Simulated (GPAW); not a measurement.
**Screening of a field by 1T-SbTeI monolayer**

How does 1T-SbTeI monolayer screen a perpendicular field?

Program: GPAW 26.7.0. Level of theory: GPAW, PAW setups; layer in a repeated cell with vacuum, relaxation of atoms and in-plane cell, in the first sound run; inputs show where later runs differ. Results are calculated unless marked as measured.

## 1. The structure

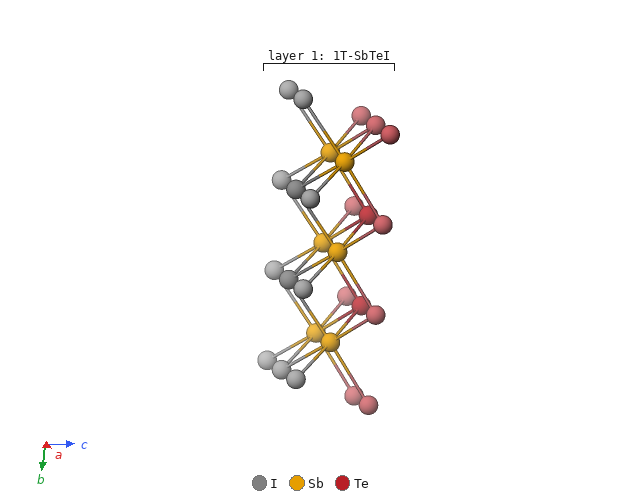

Start, viewed from the side, with the c axis across the page; iodine grey, antimony orange, tellurium red. 1×2×1 cells are drawn. Some periodic images of atoms are drawn too.

The cell holds 3 atoms: 1 I, 1 Sb and 1 Te. Its edges and angles: a = 4.277 Å, b = 4.277 Å, c = 17.127 Å, α = 90.0°, β = 90.0°, γ = 120.0°. Vacuum lies along c.

Structure file:

```
I Sb Te
1.0
     4.27725    0.00000    0.00000
    -2.13862    3.70421    0.00000
     0.00000    0.00000   17.12740
I Sb Te
1 1 1
Cartesian
  2.1386 1.2347 7.0000
  0.0000 0.0000 8.6321
  0.0000 2.4695 10.1274
```

## 2. Relaxing the atoms

The atoms are relaxed first, since the surface dipole, and with it the work function, follows the positions of the outer layers.

run.py

```python
import json
import numpy as np
from ase import Atoms
from ase.filters import FrechetCellFilter
from ase.optimize import BFGS
from gpaw import GPAW, PW

slab = Atoms(
    ['I', 'Sb', 'Te'],
    positions=[
        [2.13863, 1.23474, 7.00000],
        [0.00000, 0.00000, 8.63211],
        [-0.00000, 2.46947, 10.12743]],
    cell=[[4.27725, 0.0, 0.0], [-2.13862, 3.70421, 0.0], [0.0, 0.0, 17.1274]],
    pbc=[True, True, True])

slab.calc = GPAW(mode=PW(600), xc='PBE', kpts={'size': (9, 9, 1), 'gamma': True},
                 occupations={'name': 'fermi-dirac', 'width': 0.05}, nbands='160%',
                 convergence={'density': 1e-05}, maxiter=200,
                 symmetry={'tolerance': 1e-3}, txt='slab.txt')
result = {}
# The in-plane cell is free; stress needs a cell that repeats along all three vectors
path = []
opt = BFGS(FrechetCellFilter(slab, mask=[1, 1, 0, 0, 0, 1]), maxstep=0.2)
opt.attach(lambda: path.append((slab.get_potential_energy(), slab.positions.tolist(), slab.get_forces().tolist())))
result['relaxed'] = bool(opt.run(fmax=0.02, steps=45))
result['path'] = path
result['cell'] = slab.cell.tolist()
print('in-plane lattice', slab.cell.cellpar().round(4)[[0, 1, 5]])
energy = slab.get_potential_energy()
fermi = slab.calc.get_fermi_level()
v = slab.calc.get_electrostatic_potential().mean((0, 1)) - fermi
n = slab.calc.get_pseudo_density().mean((0, 1))
L = slab.cell[2, 2]
z = np.arange(len(v)) * L / len(v)
low, high = slab.positions[:, 2].min(), slab.positions[:, 2].max()
below, above = np.interp([low - 4.8, high + 4.8], z, v)
slopes = [np.interp(x, z, np.gradient(v, z)) for x in (low - 4.8, high + 4.8)]
eps = np.array([[slab.calc.get_eigenvalues(k, s) for k in range(len(slab.calc.get_ibz_k_points()))]
                for s in range(slab.calc.get_number_of_spins())]) - fermi
top, bottom = eps[eps < 0].max(), eps[eps > 0].min()
dipole = slab.get_dipole_moment()[2]
print(f'energy {energy:.4f} eV, Fermi level {fermi:.4f} eV, dipole {dipole:.5f} e A')
print(f'potential 4.8 A off the faces, from the Fermi level: lower {below:.4f} eV, upper {above:.4f} eV')
print(f'slope of the potential there: lower {slopes[0]:.5f}, upper {slopes[1]:.5f} eV/A')
print(f'nearest levels on the mesh: {top:.4f} and {bottom:.4f} eV')
print('magnetic moment', round(slab.get_magnetic_moment(), 3))
result.update(energy=energy, fermi=fermi, dipole=dipole, below=below, above=above, slopes=slopes, edges=[top, bottom],
              z=z.tolist(), v=v.tolist(), n=n.tolist(), positions=slab.positions.tolist(),
              forces=slab.get_forces(apply_constraint=False).tolist(), moments=slab.get_magnetic_moments().tolist())
json.dump(result, open('result.json', 'w'))
```

Command:

```
OMP_NUM_THREADS=1 OPENBLAS_NUM_THREADS=1 python run.py
```

The program printed:

```text
Step          Energy          fmax
BFGS:    0       -9.286303        2.105761
BFGS:    1       -9.443208        1.749836
BFGS:    2       -9.772318        0.556583
BFGS:    3       -9.791253        0.322230
BFGS:    4       -9.797517        0.304866
BFGS:    5       -9.806777        0.349970
BFGS:    6       -9.821060        0.325201
BFGS:    7       -9.833376        0.292366
BFGS:    8       -9.841036        0.320112
BFGS:    9       -9.844912        0.235458
BFGS:   10       -9.846930        0.137140
BFGS:   11       -9.848185        0.049386
BFGS:   12       -9.848474        0.011294
in-plane lattice [  4.3157   4.3157 119.9999]
energy -9.8485 eV, Fermi level -1.0085 eV, dipole 0.06217 e A
potential 4.8 A off the faces, from the Fermi level: lower 4.9008 eV, upper 4.7448 eV
slope of the potential there: lower 0.04072, upper 0.04100 eV/A
nearest levels on the mesh: -0.6398 and 0.5371 eV
magnetic moment 0.0
```

Wall time 11 min (1 thread of Arm Neoverse V1, shared host); peak memory 0.42 GiB.

Numbers from this step:

```yaml
dipole_along_the_normal: 0.06217 e·Å
levels_nearest_the_fermi_level_on_the_mesh: -0.6398, 0.5371 eV from the Fermi level
```

The electrostatic potential energy of an electron (without an applied field's), less the Fermi level, planar mean by z:

```tsv
z (Å)	electrostatic potential energy of an electron (without an applied field's), less the Fermi level, planar mean (eV)
0	4.82
1	4.87
2	4.91
3	4.95
4	4.97
5	4.68
6	-1.13
7	-8.83
8	-2.43
9	-9.84
10	-8.73
11	-2.60
12	4.12
13	4.63
14	4.69
15	4.74
16	4.78
17	4.82
```

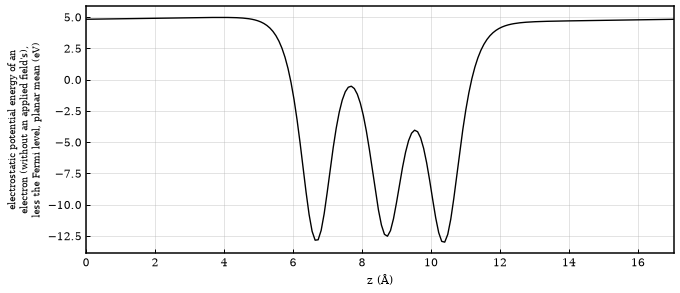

Electrostatic potential energy of an electron (without an applied field's), less the Fermi level, planar mean, plotted against z.

The pseudo valence density, planar mean oscillates, so the rows of the table below give means over windows of 1 Å about each position, cut where the curve ends. Its maxima inside the range that stand out by 2 % of the span (Å: e/Å³): 6.1: 0.234, 7.2: 0.264, 8.7: 0.988, 10.8: 0.204. Its minima: 6.6: 0.116, 7.7: 0.196, 10.3: 0.0924.

Pseudo valence density, planar mean against z; means over each step:

```tsv
z (Å)	pseudo valence density, planar mean (e/Å³)
3	6.5e-5
4	0.00128
5	0.0243
6	0.172
7	0.201
8	0.327
9	0.628
10	0.201
11	0.152
12	0.0284
13	0.00184
14	1.1e-4
15	6.8e-6
```

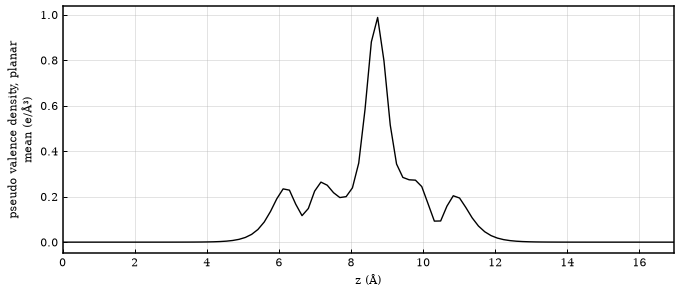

Pseudo valence density, planar mean, plotted against z.

The relaxation lowered the energy of the cell by 0.562 eV (energies extrapolated to zero smearing; the optimiser's log prints free energies). The largest force left on a free atom is 0.011 eV/Å.

## 3. The slab's potential

The work function is the vacuum plateau of the electrostatic potential less the Fermi level; a dipole layer lets the two faces have plateaus of their own.

This step: GPAW, PAW setups; slab in vacuum (GPAW 26.7.0).

The cell differs from the one that the last finished run ended in (c 17.127 → 17.705 Å).

run.py, as its differences from that of step 2:

```diff
@@ -3,4 +3,2 @@
 from ase import Atoms
-from ase.filters import FrechetCellFilter
-from ase.optimize import BFGS
 from gpaw import GPAW, PW
@@ -10,21 +8,14 @@
     positions=[
-        [2.13863, 1.23474, 7.00000],
-        [0.00000, 0.00000, 8.63211],
-        [-0.00000, 2.46947, 10.12743]],
-    cell=[[4.27725, 0.0, 0.0], [-2.13862, 3.70421, 0.0], [0.0, 0.0, 17.1274]],
-    pbc=[True, True, True])
+        [2.15786, 1.24584, 7.00000],
+        [0.00000, -0.00000, 9.03259],
+        [-0.00000, 2.49168, 10.70519]],
+    cell=[[4.31572, -0.0, 0.0], [-2.15785, 3.73752, 0.0], [0.0, 0.0, 17.7052]],
+    pbc=[True, True, False])
 
-slab.calc = GPAW(mode=PW(600), xc='PBE', kpts={'size': (9, 9, 1), 'gamma': True},
+slab.calc = GPAW(mode=PW(400), xc='PBE', kpts={'size': (9, 9, 1), 'gamma': True},
                  occupations={'name': 'fermi-dirac', 'width': 0.05}, nbands='160%',
                  convergence={'density': 1e-05}, maxiter=200,
+                 poissonsolver={'dipolelayer': 'xy'},
                  symmetry={'tolerance': 1e-3}, txt='slab.txt')
 result = {}
-# The in-plane cell is free; stress needs a cell that repeats along all three vectors
-path = []
-opt = BFGS(FrechetCellFilter(slab, mask=[1, 1, 0, 0, 0, 1]), maxstep=0.2)
-opt.attach(lambda: path.append((slab.get_potential_energy(), slab.positions.tolist(), slab.get_forces().tolist())))
-result['relaxed'] = bool(opt.run(fmax=0.02, steps=45))
-result['path'] = path
-result['cell'] = slab.cell.tolist()
-print('in-plane lattice', slab.cell.cellpar().round(4)[[0, 1, 5]])
 energy = slab.get_potential_energy()
```

The program printed:

```text
energy -9.7102 eV, Fermi level -1.1343 eV, dipole 0.04030 e A
potential 4.8 A off the faces, from the Fermi level: lower 5.0522 eV, upper 4.5993 eV
slope of the potential there: lower -0.00014, upper 0.00026 eV/A
nearest levels on the mesh: -0.6406 and 0.5382 eV
magnetic moment 0.0
```

It took 24 s on 1 thread; peak memory 0.21 GiB.

This step gave:

```yaml
dipole_along_the_normal: 0.04030 e·Å
levels_nearest_the_fermi_level_on_the_mesh: -0.6406, 0.5382 eV from the Fermi level
upper_work_function: 4.599 eV
lower_work_function: 5.052 eV
upper_ionisation_energy: 5.240 eV
```

Electrostatic potential energy of an electron (without an applied field's), less the Fermi level, planar mean against z:

```tsv
z (Å)	electrostatic potential energy of an electron (without an applied field's), less the Fermi level, planar mean (eV)
0	4.83
2	5.05
4	5.05
6	2.55
8	-0.540
10	-4.50
12	3.37
14	4.59
16	4.60
```

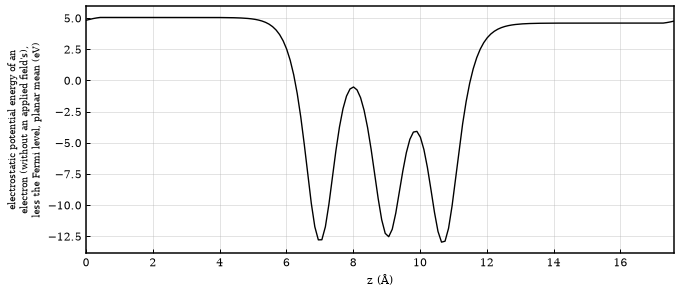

Electrostatic potential energy of an electron (without an applied field's), less the Fermi level, planar mean, plotted against z.

The pseudo valence density, planar mean oscillates, so the rows of the table below give means over windows of 1 Å about each position, cut where the curve ends. Its maxima inside the range that stand out by 2 % of the span (Å: e/Å³): 6.5: 0.239, 7.6: 0.261, 9.1: 0.988, 11.2: 0.205. Its minima: 7.0: 0.118, 8.0: 0.196, 10.7: 0.0820.

Pseudo valence density, planar mean against z; means over each step:

```tsv
z (Å)	pseudo valence density, planar mean (e/Å³)
3	2.5e-5
4	4.9e-4
5	0.00938
6	0.121
7	0.187
8	0.235
9	0.690
10	0.273
11	0.150
12	0.0640
13	0.00468
14	2.8e-4
15	1.8e-5
```

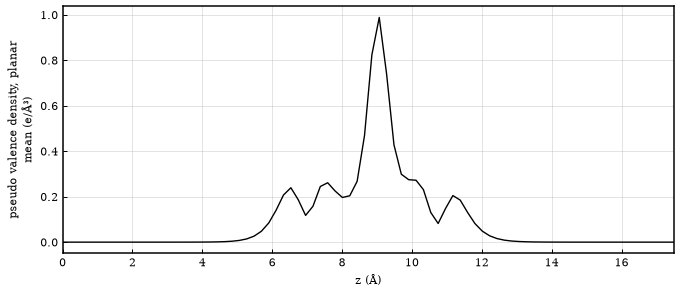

Pseudo valence density, planar mean, plotted against z.

The layer is gapped, so the Fermi level lies somewhere inside the gap, set by smearing and numerics, and these work functions are no property of the material; the band edges below the vacuum level are. The potential is flat to 2.6e-4 eV/Å where it is read, so the vacuum is wide enough.

## 4. Field on

A uniform field along the normal polarises the slab; the atoms stay fixed, so this is the electronic response alone.

run.py, as its differences from that of step 3:

```diff
@@ -4,2 +4,3 @@
 from gpaw import GPAW, PW
+from gpaw.external import ConstantElectricField
 
@@ -18,2 +19,3 @@
                  poissonsolver={'dipolelayer': 'xy'},
+                 external=ConstantElectricField(-0.2, [0, 0, 1]),
                  symmetry={'tolerance': 1e-3}, txt='slab.txt')
```

The program printed:

```text
energy -9.7129 eV, Fermi level -1.1459 eV, dipole -0.06745 e A
potential 4.8 A off the faces, from the Fermi level: lower 4.4647 eV, upper 5.2215 eV
slope of the potential there: lower -0.00008, upper 0.00037 eV/A
nearest levels on the mesh: -0.6436 and 0.5421 eV
magnetic moment 0.0
```

It took 68 s on 1 thread; peak memory 0.32 GiB.

Numbers from this step:

* dipole along the normal: -0.06745 e·Å
* levels nearest the Fermi level on the mesh: -0.6436, 0.5421 eV from the Fermi level
* potential below the slab, the applied field's own ramp left out: 4.465 eV from the Fermi level
* potential above the slab, the applied field's own ramp left out: 5.221 eV from the Fermi level

Electrostatic potential energy of an electron (without an applied field's), less the Fermi level, planar mean against z:

```tsv
z (Å)	electrostatic potential energy of an electron (without an applied field's), less the Fermi level, planar mean (eV)
0	4.84
1	4.46
2	4.46
3	4.46
4	4.46
5	4.34
6	2.04
7	-13.1
8	-0.706
9	-12.3
10	-4.28
11	-8.81
12	3.93
13	5.13
14	5.22
15	5.22
16	5.22
17	5.22
```

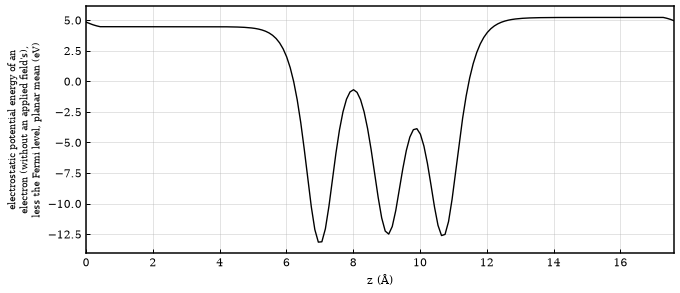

Electrostatic potential energy of an electron (without an applied field's), less the Fermi level, planar mean against z.

Force by atom:

```tsv
atom	x (eV/Å)	y (eV/Å)	z (eV/Å)	size
I1	0.0000	0.0000	0.0266	0.0266
Sb2	0.0000	0.0000	-0.0525	0.0525
Te3	0.0000	0.0000	0.0265	0.0265
```

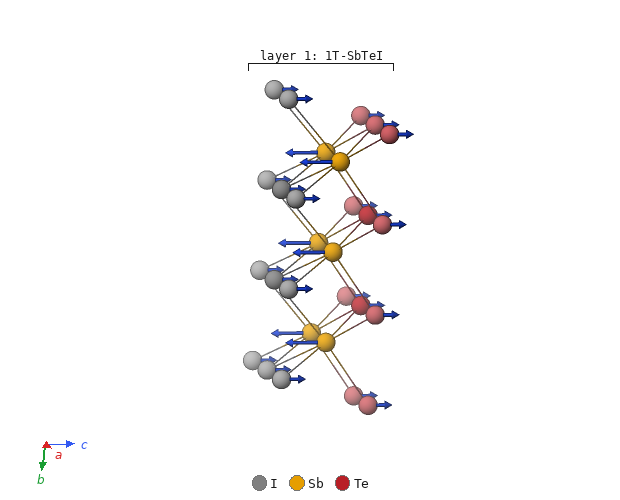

Force as arrows, the longest 0.0525 eV/Å. 1×2×1 cells are drawn. Some periodic images of atoms are drawn too.

The dipole is now -0.0674 e Å, against 0.040 in the run without a field.

## 5. In a field

run.py, as its differences from that of step 4:

```diff
@@ -19,3 +19,3 @@
                  poissonsolver={'dipolelayer': 'xy'},
-                 external=ConstantElectricField(-0.2, [0, 0, 1]),
+                 external=ConstantElectricField(-0.1, [0, 0, 1]),
                  symmetry={'tolerance': 1e-3}, txt='slab.txt')
```

The program printed:

```text
energy -9.7089 eV, Fermi level -1.1396 eV, dipole -0.01351 e A
potential 4.8 A off the faces, from the Fermi level: lower 4.7578 eV, upper 4.9093 eV
slope of the potential there: lower -0.00010, upper 0.00030 eV/A
nearest levels on the mesh: -0.6421 and 0.5402 eV
magnetic moment 0.0
```

The job ended after 69 s (1 thread; peak memory 0.32 GiB).

Numbers from this step:

* dipole along the normal: -0.01351 e·Å
* levels nearest the Fermi level on the mesh: -0.6421, 0.5402 eV from the Fermi level
* potential below the slab, the applied field's own ramp left out: 4.758 eV from the Fermi level
* potential above the slab, the applied field's own ramp left out: 4.909 eV from the Fermi level

Table of electrostatic potential energy of an electron (without an applied field's), less the Fermi level, planar mean by z:

```tsv
z (Å)	electrostatic potential energy of an electron (without an applied field's), less the Fermi level, planar mean (eV)
0	4.83
1	4.76
2	4.76
3	4.76
4	4.75
5	4.63
6	2.30
7	-13.0
8	-0.623
9	-12.4
10	-4.39
11	-9.02
12	3.65
13	4.83
14	4.90
15	4.91
16	4.91
17	4.91
```

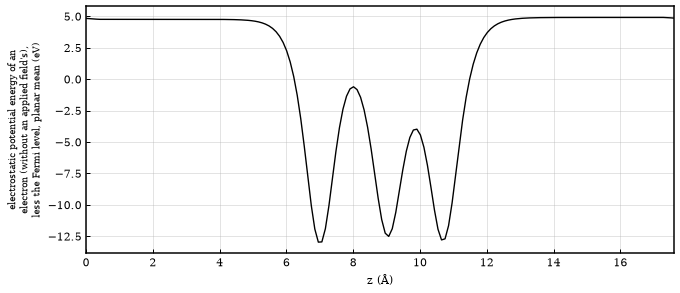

Electrostatic potential energy of an electron (without an applied field's), less the Fermi level, planar mean, plotted against z.

The dipole is now -0.0135 e Å, against 0.040 in the run without a field.

## 6. Field on

run.py, as its differences from that of step 5:

```diff
@@ -19,3 +19,3 @@
                  poissonsolver={'dipolelayer': 'xy'},
-                 external=ConstantElectricField(-0.1, [0, 0, 1]),
+                 external=ConstantElectricField(-0.05, [0, 0, 1]),
                  symmetry={'tolerance': 1e-3}, txt='slab.txt')
```

The program printed:

```text
energy -9.7089 eV, Fermi level -1.1368 eV, dipole 0.01343 e A
potential 4.8 A off the faces, from the Fermi level: lower 4.9048 eV, upper 4.7540 eV
slope of the potential there: lower -0.00011, upper 0.00027 eV/A
nearest levels on the mesh: -0.6414 and 0.5392 eV
magnetic moment 0.0
```

It took 68 s on 1 thread; peak memory 0.32 GiB.

The electrostatic potential energy of an electron (without an applied field's), less the Fermi level, planar mean by z:

```tsv
z (Å)	electrostatic potential energy of an electron (without an applied field's), less the Fermi level, planar mean (eV)
0	4.83
2	4.90
4	4.90
6	2.43
8	-0.582
10	-4.45
12	3.51
14	4.75
16	4.75
```

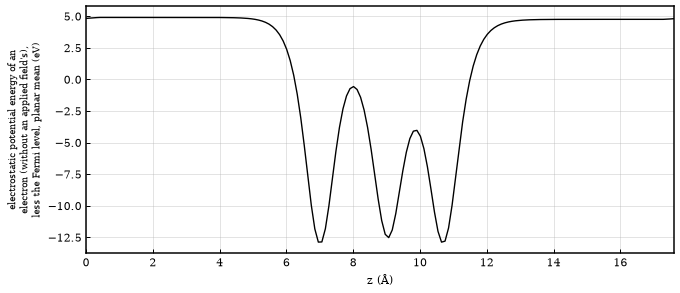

Electrostatic potential energy of an electron (without an applied field's), less the Fermi level, planar mean against z.

## 7. Field on

run.py, as its differences from that of step 6:

```diff
@@ -19,3 +19,3 @@
                  poissonsolver={'dipolelayer': 'xy'},
-                 external=ConstantElectricField(-0.05, [0, 0, 1]),
+                 external=ConstantElectricField(0.05, [0, 0, 1]),
                  symmetry={'tolerance': 1e-3}, txt='slab.txt')
```

The program printed:

```text
energy -9.7129 eV, Fermi level -1.1320 eV, dipole 0.06728 e A
potential 4.8 A off the faces, from the Fermi level: lower 5.1998 eV, upper 4.4448 eV
slope of the potential there: lower -0.00014, upper 0.00021 eV/A
nearest levels on the mesh: -0.6398 and 0.5372 eV
magnetic moment 0.0
```

Elapsed: 73 s, on 1 thread; peak memory 0.32 GiB.

The electrostatic potential energy of an electron (without an applied field's), less the Fermi level, planar mean by z:

```tsv
z (Å)	electrostatic potential energy of an electron (without an applied field's), less the Fermi level, planar mean (eV)
0	4.82
2	5.20
4	5.19
6	2.68
8	-0.499
10	-4.56
12	3.23
14	4.44
16	4.45
```

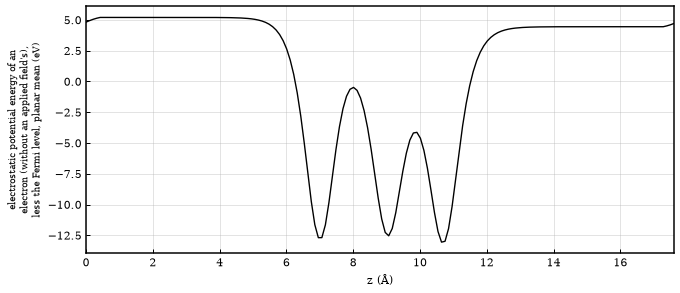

Electrostatic potential energy of an electron (without an applied field's), less the Fermi level, planar mean against z.

## 8. In a field

run.py, as its differences from that of step 7:

```diff
@@ -19,3 +19,3 @@
                  poissonsolver={'dipolelayer': 'xy'},
-                 external=ConstantElectricField(0.05, [0, 0, 1]),
+                 external=ConstantElectricField(0.1, [0, 0, 1]),
                  symmetry={'tolerance': 1e-3}, txt='slab.txt')
```

The program printed:

```text
energy -9.7169 eV, Fermi level -1.1299 eV, dipole 0.09419 e A
potential 4.8 A off the faces, from the Fermi level: lower 5.3478 eV, upper 4.2908 eV
slope of the potential there: lower -0.00015, upper 0.00019 eV/A
nearest levels on the mesh: -0.6391 and 0.5361 eV
magnetic moment 0.0
```

The job ended after 68 s (1 thread; peak memory 0.32 GiB).

Electrostatic potential energy of an electron (without an applied field's), less the Fermi level, planar mean against z:

```tsv
z (Å)	electrostatic potential energy of an electron (without an applied field's), less the Fermi level, planar mean (eV)
0	4.82
2	5.35
4	5.34
6	2.81
8	-0.458
10	-4.62
12	3.09
14	4.29
16	4.29
```

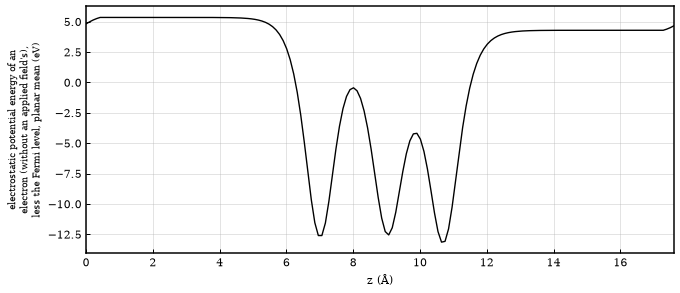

Electrostatic potential energy of an electron (without an applied field's), less the Fermi level, planar mean against z.

The dipole is now 0.0942 e Å, against 0.040 in the run without a field.

## 9. Field on

run.py, as its differences from that of step 8:

```diff
@@ -19,3 +19,3 @@
                  poissonsolver={'dipolelayer': 'xy'},
-                 external=ConstantElectricField(0.1, [0, 0, 1]),
+                 external=ConstantElectricField(0.2, [0, 0, 1]),
                  symmetry={'tolerance': 1e-3}, txt='slab.txt')
```

The program printed:

```text
energy -9.7290 eV, Fermi level -1.1265 eV, dipole 0.14798 e A
potential 4.8 A off the faces, from the Fermi level: lower 5.6448 eV, upper 3.9843 eV
slope of the potential there: lower -0.00019, upper 0.00015 eV/A
nearest levels on the mesh: -0.6374 and 0.5340 eV
magnetic moment 0.0
```

Elapsed: 70 s, on 1 thread; peak memory 0.32 GiB.

The dipole is now 0.148 e Å, against 0.040 in the run without a field.

[end of part 1 of 2]

[Logs are printed without paths, hosts, clocks, repeated set-up lines and the standing remarks that a program may print on its own settings, such as how far it seeks lower states.]

[Hosts, paths, dates, database ids (printed as entryN), source tags and the programs' standing remarks are cut or masked in the printed files.]
